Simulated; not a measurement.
ClGeH4N

The calculation's input:

```
crystal:
  periodic: [false, false, false]
  atoms:
    - { symbol: Ge, position_ang: [-0.7523, -0.1982, 0.1621] }
    - { symbol: Cl, position_ang: [0.9307, 1.4117, 1.2963] }
    - { symbol: "N", position_ang: [0.7182, -0.5937, -0.741] }
    - { symbol: H, position_ang: [1.3627, 0.3283, -0.0211] }
    - { symbol: H, position_ang: [-1.9859, 0.595, -0.2665] }
    - { symbol: H, position_ang: [-1.0708, -1.136, 1.3032] }
    - { symbol: H, position_ang: [0.7973, -0.4069, -1.7329] }
magnetization:
  spin_polarized: true
basis:
  gaussian: { orbitals: def2-SVP }
hamiltonian:
  xc: b3lyp
relax:
  f_tol: 0.15
  max_steps: 25
  restrain:
    - { distance: [3, 1], at: 2.63, k: 30.0 }
    - { distance: [0, 1], at: 2.22, k: 30.0 }
    - { distance: [3, 2], at: 1.02, k: 30.0 }
output:
  orbitals: {}
```

Command:

```sh
dft run input.yaml --threads 2 --pin off --max-ram 3072MiB --backend cpu --events-out ev --progress --plain --runs-dir out
```

The fields are those of the run's last geometry, not of the input's.

Level of theory: UKS B3LYP/def2-SVP.

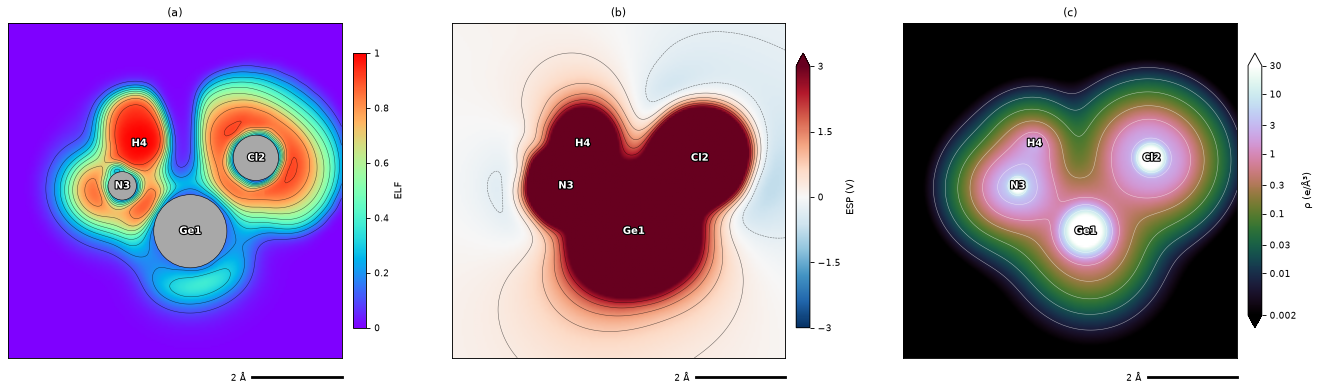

Figure 1. (a) electron localisation function; (b) molecular electrostatic potential; (c) total electron density on the plane of atoms Ge1, N3 and H4. Grey discs cover the atomic cores in the ELF map.

**What does the map show?**

Atoms in the plane: Ge, Cl, N and H.
Ge–N (1.84 Å): ρ is about 0.98 e/Å³ halfway; the ELF peaks at about 0.85 in the valence shell of N, 0.7 Å from its nucleus, and is about 0.50 at the midpoint.
Ge–Cl (2.21 Å): ρ at the midpoint is about 0.65 e/Å³; the ELF peaks at about 0.85 in the valence shell of Cl, 0.9 Å from its nucleus, and is about 0.65 at the midpoint.
N–H (1.02 Å): ρ at the midpoint is about 2.7 e/Å³; the ELF climbs to about 1 towards the hydrogen, as it does in any bond to H; a covalent bond by its length.
The ELF also peaks beside Cl2, away from the bonds: lone-pair regions.
In this plane, outside the dense part of the molecule, the potential is most negative (−0.7 V) near Cl2.

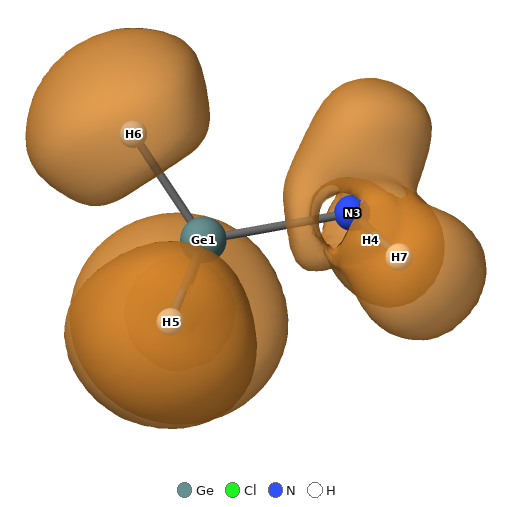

Figure 2. Isosurface of the ELF at 0.75 (orange), seen from one side. Only the valence region is drawn (cores and ρ < 0.01 e/Å³ removed).

**Describe the localisation domains.**

At this value the surface marks out two regions around hydrogen nuclei, one region wrapped around Cl (its valence shell) and one joined region spread over several atoms (H, N), in which their bonds and any lone pairs are merged.

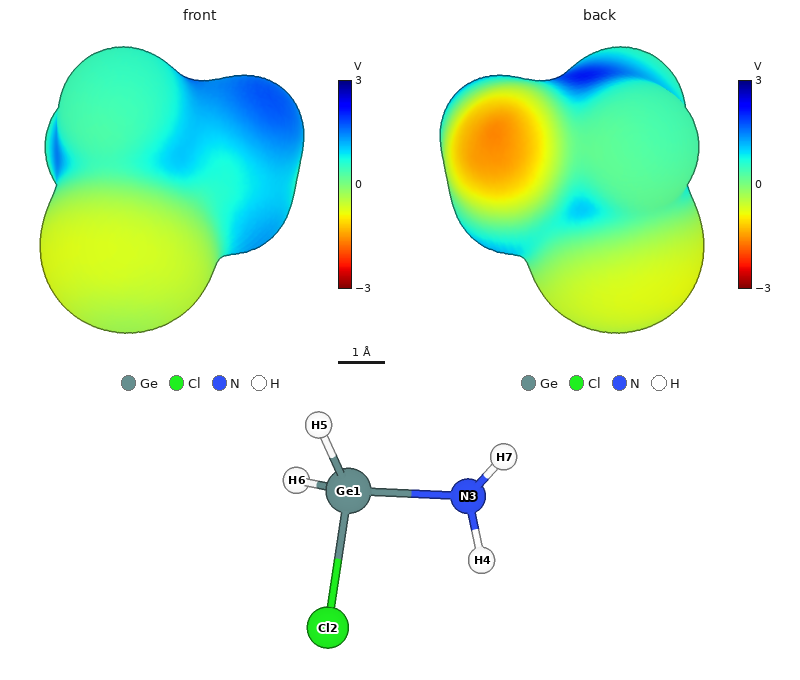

Figure 3. The electrostatic potential painted on the density surface at 0.002 e/bohr³, seen from the front and from behind; red is negative and blue positive. The bare structure is drawn below in the same view.

**Where is the surface potential most negative and most positive?**

The most negative region (about −1.5 V) lies over N3, the most positive (about +2.0 V) over Ge1. N3 is a likely acceptor of a hydrogen bond.

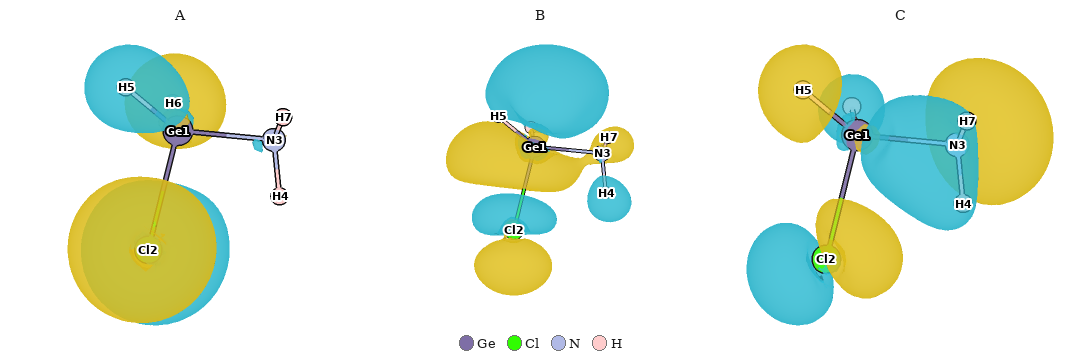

Figure 4. Three frontier orbitals at ±0.08 Å⁻³ᐟ² (yellow and cyan are the two phases), in no order.

**Order the three orbitals by energy and name them.**

A is the HOMO−1 (−8.19 eV). It lies mainly on Cl2 (about 80 %) and Ge1 (about 10 %); largely a lone pair of Cl2. C is the HOMO (−7.25 eV). By Hirshfeld shares it lies mainly on N3 (about 65 %), Cl2 (about 10 %) and Ge1 (about 10 %). B is the LUMO (−0.26 eV). Its weight (Hirshfeld) is mainly on Ge1 (about 55 %), Cl2 (about 25 %), H6 (about 5 %) and H5 (about 5 %).

**What is the HOMO–LUMO gap?**

6.99 eV between the orbital energies.

Time and hardware: the B3LYP/def2-SVP relaxation behind this (7 atoms in its input) took 14 s of wall time on 2 threads of AMD EPYC 9R14 (Zen 4), with a peak memory of 0.26 GiB. The host was shared, so the time is rough. The program was a development build.
